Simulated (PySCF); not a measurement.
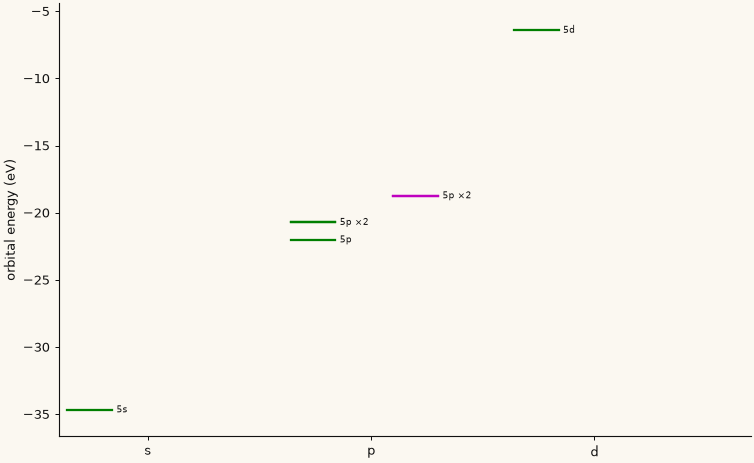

**Figure 1.** Orbital energies of the mean field, from the top down to −34.7 eV, by angular momentum, α spin at the left of each column and β at the right; ×n counts the orbitals under one label. Empty levels that the record names by l alone aren't drawn. The highest filled orbital is 5d α at −6.40 eV, the lowest empty one s β at −30.0 eV.

# Xe⁺: atomic calculation

- system: Xe⁺, configuration 1s2 2s2 2p6 3s2 3p6 3d10 4s2 4p6 4d10 5s1 5p5 5d1, multiplicity 4.
- method: unrestricted HSE06, aug-cc-pVDZ-PP with ECP28, scalar-relativistic core potential (PySCF)

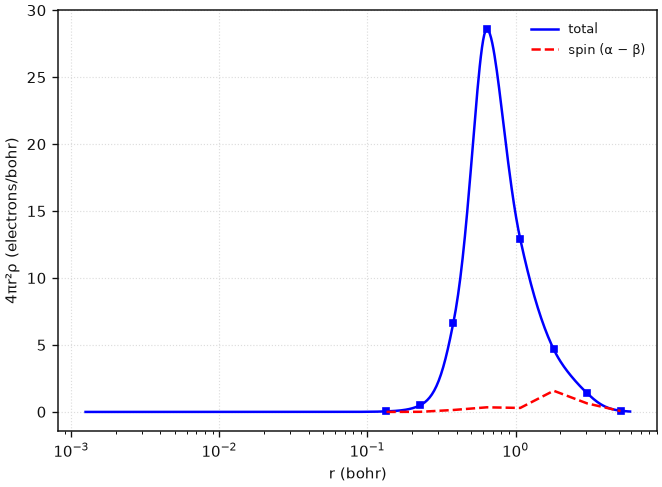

**Figure 2.** Spherically averaged radial density 4πr²ρ of the mean field (valence electrons alone, under a core potential) and its spin part; markers are the stored points, which are sparse, and the line is a monotone interpolation between them. The largest stored value is 28.6 electrons/bohr at r = 0.64 bohr. Root-mean-square radii of the shells: 4s 0.768, 4p 0.820, 4d 0.934, 5s 1.91, 5p 2.28, 5d 3.31 bohr.

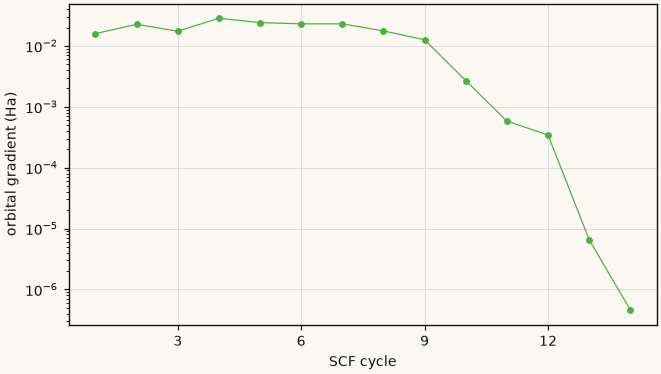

**Figure 3.** Convergence: orbital gradient against the SCF cycle. The residual falls almost steadily, with no more than small rises or pauses. It goes from 0.016 to 4.6×10⁻⁷ in 14 steps.

Input and output of the run follow.

### Input file
```python
from pyscf import gto, scf, dft, mp, cc
mol = gto.M(atom="Xe 0 0 0", charge=1, spin=3, symmetry="D2h",
            basis="aug-cc-pVDZ-PP",
            ecp="aug-cc-pVDZ-PP")
mf = dft.UKS(mol, xc="HSE06")
mf.irrep_nelec = {'Ag': (5, 3), 'B1g': (1, 1), 'B2g': (1, 1), 'B3g': (1, 1), 'B1u': (2, 1), 'B2u': (2, 2), 'B3u': (2, 2)}
mf.kernel()
```

The script is an equivalent of what the driver set up; the driver started from orbitals of its own, so the log can be shorter than this script's would be, and it computed the properties (radii, ⟨L²⟩, response) afterwards. It held the occupations shell by shell, which the script's counts by irreducible representation don't always enforce.

### Log (extracts)
```
damping factor = 0
level_shift factor = 0
DIIS = <class 'pyscf.scf.diis.CDIIS'>
diis_start_cycle = 1
diis_space = 10
diis_damp = 0
SCF conv_tol = 1e-09
SCF conv_tol_grad = None
number electrons alpha = 14  beta = 11
XC functionals = HSE06
    J. Heyd, G. E. Scuseria, and M. Ernzerhof.,  J. Chem. Phys. 118, 8207 (2003)
    J. Heyd, G. E. Scuseria, and M. Ernzerhof.,  J. Chem. Phys. 124, 219906 (2006)
    A. V. Krukau, O. A. Vydrov, A. F. Izmaylov, and G. E. Scuseria.,  J. Chem. Phys. 125, 224106 (2006)
cycle= 1 E= -327.995082443111  delta_E= -0.01  |g|= 0.0159  |ddm|= 0.717
cycle= 2 E= -328.003442889049  delta_E= -0.00836  |g|= 0.0226  |ddm|= 0.826
cycle= 3 E= -328.004994657489  delta_E= -0.00155  |g|= 0.0174  |ddm|= 0.189
cycle= 4 E= -327.988911694452  delta_E= 0.0161  |g|= 0.0284  |ddm|= 1.87
cycle= 5 E= -327.989747793338  delta_E= -0.000836  |g|= 0.0241  |ddm|= 0.127
cycle= 6 E= -327.990477042604  delta_E= -0.000729  |g|= 0.023  |ddm|= 0.118
cycle= 7 E= -327.98725668355  delta_E= 0.00322  |g|= 0.023  |ddm|= 1.17
cycle= 8 E= -327.989375906664  delta_E= -0.00212  |g|= 0.0176  |ddm|= 0.398
cycle= 9 E= -327.987589961052  delta_E= 0.00179  |g|= 0.0126  |ddm|= 0.379
cycle= 10 E= -327.987511234343  delta_E= 7.87e-05  |g|= 0.00269  |ddm|= 0.308
cycle= 11 E= -327.987475337333  delta_E= 3.59e-05  |g|= 0.000581  |ddm|= 0.0664
cycle= 12 E= -327.987471644907  delta_E= 3.69e-06  |g|= 0.000344  |ddm|= 0.0383
cycle= 13 E= -327.987471306966  delta_E= 3.38e-07  |g|= 6.54e-06  |ddm|= 0.00892
cycle= 14 E= -327.987471306735  delta_E= 2.31e-10  |g|= 4.6e-07  |ddm|= 0.000239
converged SCF energy = -327.987471306735  <S^2> = 3.7506668  2S+1 = 4.0003334
```

### Results in brief

```
                                                quantity                      value
                                                 outcome                  converged
total energy (valence electrons, under a core potential)        −327.987471 hartree
                                                    ⟨S²⟩                      3.751
                                                    ⟨L²⟩                       7.51
                                          SCF iterations                         14
                                                hardware  1 CPU thread, shared host
                                                CPU time      4 s (integrals apart)
```

### Remarks

The driver held the occupations shell by shell, and empty s levels lie below the filled 5p. This is not the ground configuration of the species. ⟨L²⟩ departs from that of the intended term, so the determinant mixes terms. Caveats: unstable response matrix: no polarizability.
